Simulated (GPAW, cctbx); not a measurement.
# Convergence of structure factors with the cutoff: Al₂Pt

Al₂Pt in the cubic space group Fm3̄m; a = 5.948 Å. Three structure factors of the conventional cell, by PBE in GPAW, with cutoffs from 250 eV to 750 eV on a 7 × 7 × 7 mesh. The geometry is the one relaxed with PBE.

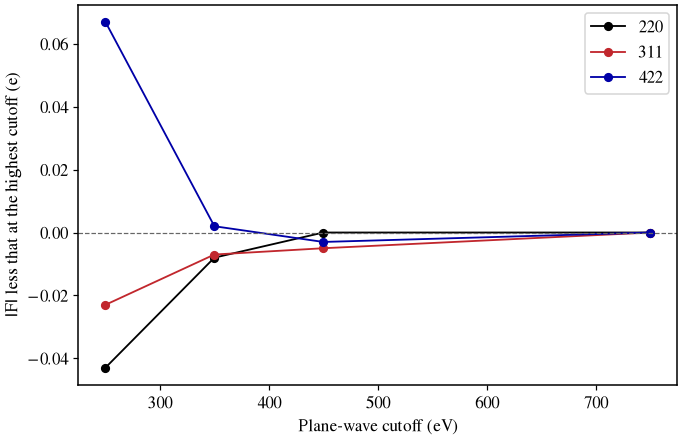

At 250 eV the worst of the three is off by 0.067 e from the last run. From 350 eV on, all three stay within 0.01 e of it. Bonding changes these structure factors by 1.46, 0.96 and 0.34 e.

Values given without a source come from calculations.

Measured cost of the runs behind these results (Al2Pt), all on 1 thread of Intel Xeon at 2.80GHz (Skylake/Cascade Lake), shared host:

| program | run | level | atoms | k-mesh | cutoff | runs | wall time |
| --- | --- | --- | --- | --- | --- | --- | --- |
| GPAW | SCF and density | PBE | 3 | 7×7×7 | 450 eV | 1 | 28 s |
| cctbx | structure factors | – | – | – | – | 4 | 0.89 to 1.2 s each |
| GPAW | SCF and density | PBE | 3 | 7×7×7 | 250 eV | 1 | 18 s |
| GPAW | SCF and density | PBE | 3 | 7×7×7 | 350 eV | 1 | 26 s |
| GPAW | SCF and density | PBE | 3 | 7×7×7 | 750 eV | 1 | 57 s |

Each time is that of one step. Some steps read the files of earlier runs, which need not all be listed here.
